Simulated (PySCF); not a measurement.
**C₅H₅FO: NMR shielding calculation**

C₅H₅FO, computed with GIAO PBE0/pcSseg-1 NMR shielding, non-relativistic, gas phase (PySCF 2.14.0).

The geometry comes from this level: GFN2-xTB. Figures and captions count atoms from 1; the log counts them from 0 in places.

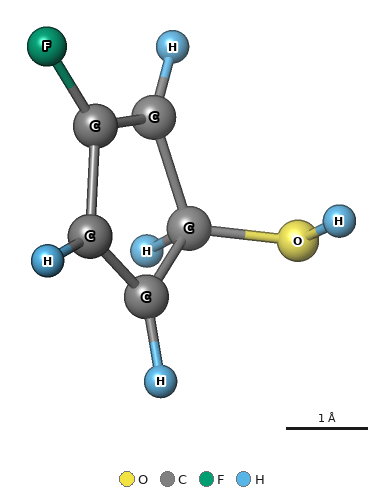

**Figure 1.** The structure as given in the input (ball-and-stick view, seen at a tilt). Bond lengths as drawn: C–C 1.34 to 1.51 Å, C–F 1.34 Å, C–H 1.07 to 1.10 Å, C–O 1.40 Å and H–O 0.96 Å.

Input file
```
{"job": {"kind": "nmr", "xc": "PBE0", "basis": "pcSseg-1", "pop": false}, "charge": 0, "multiplicity": 1}
O     -2.039814    -0.660400     0.205064
C     -0.854567    -0.269541    -0.433277
C     -0.365221     1.128683    -0.132082
C      0.933783     1.095875     0.175975
C      1.366948    -0.291774     0.159032
F      2.627744    -0.641158     0.440234
C      0.364117    -1.115432    -0.154854
H     -1.897450    -0.639537     1.158216
H     -1.081818    -0.328235    -1.508070
H     -1.009057     1.985194    -0.192429
H      1.584043     1.917799     0.410951
H      0.376085    -2.184215    -0.232867
```

The first line tells a small driver script what to run in PySCF; the rest is the geometry in Å.

Command:
```bash
OMP_NUM_THREADS=1 python <driver script> task.json out
```

Log
```
coarse grid: 10704 points
cycle   1  E = -367.9538723516  dE =  1.259e+00  |g| = 7.169e-01  |ddm| = 3.193e+00
cycle   2  E = -367.8795401718  dE =  7.433e-02  |g| = 9.751e-01  |ddm| = 1.345e+00
cycle   3  E = -368.0445222278  dE = -1.650e-01  |g| = 1.142e-01  |ddm| = 8.698e-01
cycle   4  E = -368.0472831210  dE = -2.761e-03  |g| = 4.208e-02  |ddm| = 1.411e-01
cycle   5  E = -368.0476585746  dE = -3.755e-04  |g| = 1.724e-02  |ddm| = 4.586e-02
cycle   6  E = -368.0477263096  dE = -6.773e-05  |g| = 4.070e-03  |ddm| = 1.679e-02
cycle   7  E = -368.0477301410  dE = -3.831e-06  |g| = 6.658e-04  |ddm| = 3.878e-03
final grid: 105712 points
cycle   8  E = -368.1066590084  dE = -3.060e-05  |g| = 9.448e-03  |ddm| = 3.253e-02
cycle   9  E = -368.1066395914  dE =  1.942e-05  |g| = 1.418e-02  |ddm| = 1.874e-02
cycle  10  E = -368.1066770013  dE = -3.741e-05  |g| = 9.237e-04  |ddm| = 1.145e-02
cycle  11  E = -368.1066771649  dE = -1.635e-07  |g| = 1.963e-04  |ddm| = 8.858e-04
cycle  12  E = -368.1066771707  dE = -5.822e-09  |g| = 9.558e-05  |ddm| = 2.212e-04
cycle  13  E = -368.1066771728  dE = -2.098e-09  |g| = 2.788e-05  |ddm| = 1.023e-04
cycle  14  E = -368.1066771730  dE = -1.762e-10  |g| = 5.685e-06  |ddm| = 2.576e-05
```

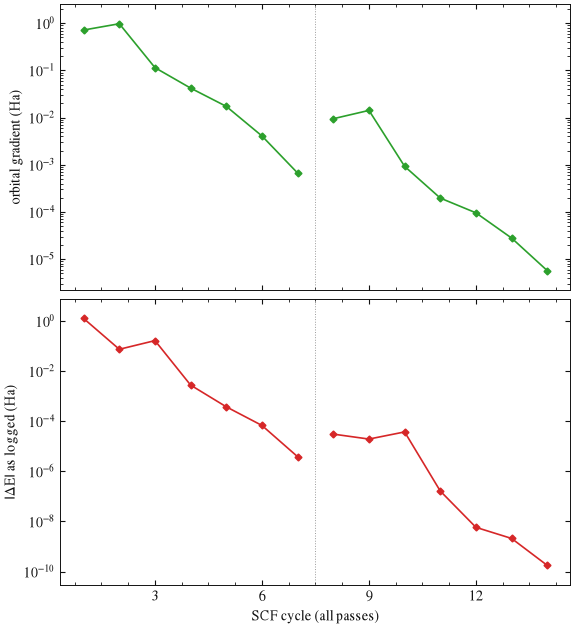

**Figure 2.** Convergence of the self-consistent field: orbital gradient and size of the energy change against the SCF cycle. The dotted line marks the change from a coarse to the final integration grid. The first 7 cycles use a coarse grid, the final grid takes over at cycle 8, and the field converges after 14 cycles in all.

```
converged SCF energy = -368.1066771730

GIAO shielding tensors (ppm)
atom      isotropic    diamagn.    paramagn.     s11        s22        s33       span
  0 O      308.980     387.372     -78.393    258.432    271.608    396.899    138.466
  1 C      105.773     242.878    -137.105     79.718    106.826    130.776     51.057
  2 C       36.342     255.261    -218.919    -69.326     26.776    151.577    220.902
  3 C       52.178     255.273    -203.095    -50.548     64.815    142.267    192.815
  4 C       13.109     251.105    -237.996    -77.621     50.968     65.982    143.603
  5 F      296.743     472.638    -175.895    196.592    292.483    401.154    204.562
  6 C       69.033     257.175    -188.142     -8.919     64.076    151.942    160.861
  7 H       31.585      32.048      -0.463     22.582     28.670     43.504     20.922
  8 H       26.600      28.453      -1.853     23.141     25.225     31.435      8.294
  9 H       25.055      31.420      -6.365     22.424     26.035     26.707      4.283
 10 H       25.367      30.579      -5.212     24.076     24.669     27.357      3.281
 11 H       25.933      31.184      -5.251     23.485     26.453     27.860      4.374
```

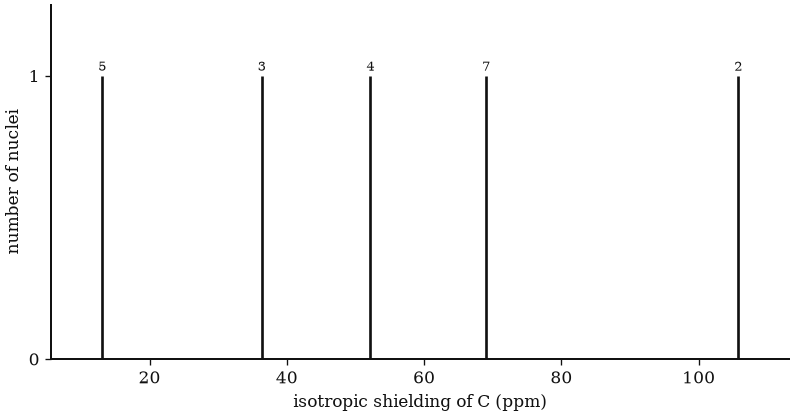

**Figure 3.** Isotropic shieldings of the carbon nuclei in this fixed geometry, labelled by atom number; shielding grows to the right, so chemical shift grows to the left. The least shielded is C5 (13.1 ppm), the most shielded C2 (105.8 ppm).

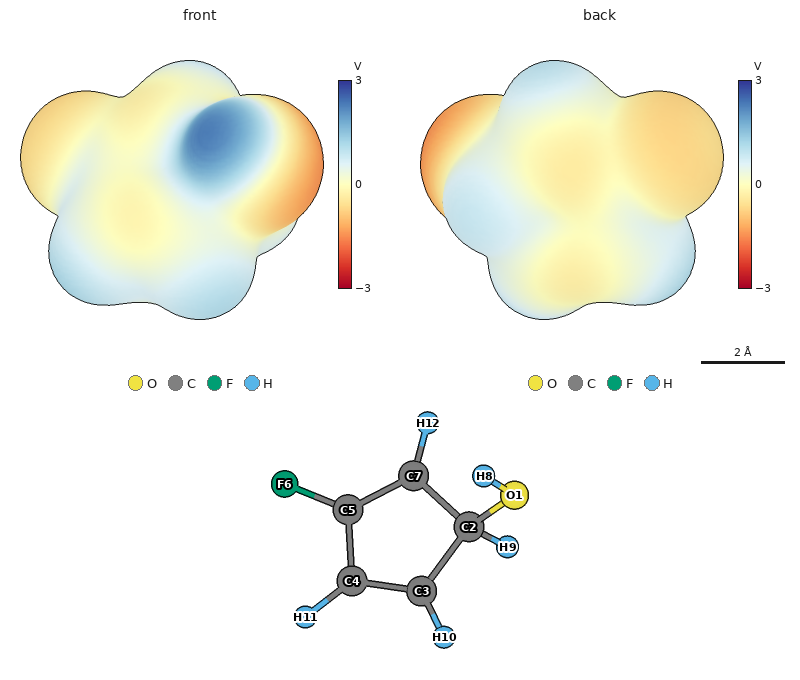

**Figure 4.** The molecular electrostatic potential painted on the density surface at 0.002 e/bohr³, seen at a tilt and from behind; the colour scale runs from red (negative) to blue (positive). The bare structure is drawn below in the same view.

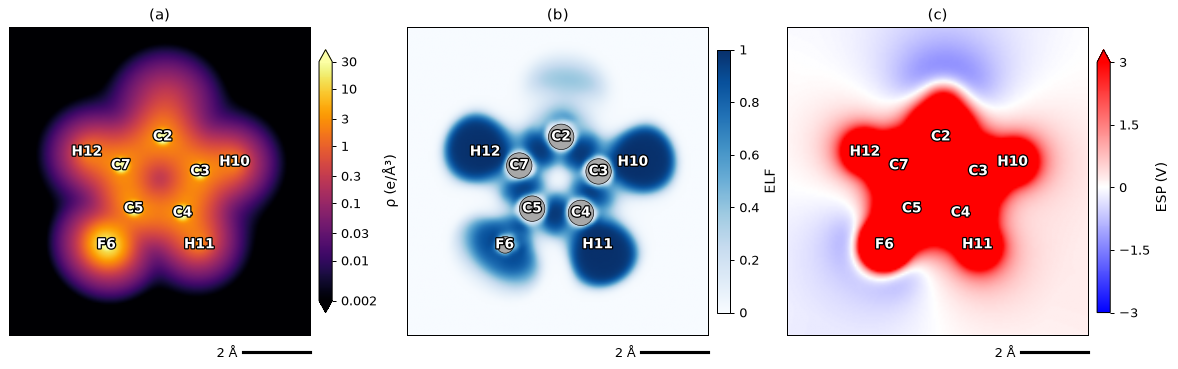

**Figure 5.** (a) electron density; (b) ELF; (c) electrostatic potential on the plane of atoms C4, C3 and H10. Grey discs, where drawn, cover atomic cores. Atoms in the plane: C, F and H. C–C (1.34 Å): ρ at the midpoint is about 2.3 e/Å³; the ELF peaks at about 0.90 between the atoms; a double or triple bond. C–F (1.34 Å): ρ at the midpoint is about 2.3 e/Å³; the ELF peaks at about 0.85 between the atoms, which marks a shared but strongly polarised pair.

Results in brief

```tsv
quantity	value
outcome	converged
total energy	−368.106677 hartree
HOMO	−6.73 eV
LUMO	−1.33 eV
dipole moment	1.14 D
isotropic shielding, O	309.0 ppm
isotropic shielding, C	13.1 to 105.8 ppm
isotropic shielding, F	296.7 ppm
isotropic shielding, H	25.1 to 31.6 ppm
hardware	1 CPU thread, shared host
wall time	25 s
peak memory	0.69 GiB
```

Hardware: one thread of Arm Neoverse N1. The machine was shared with other jobs.
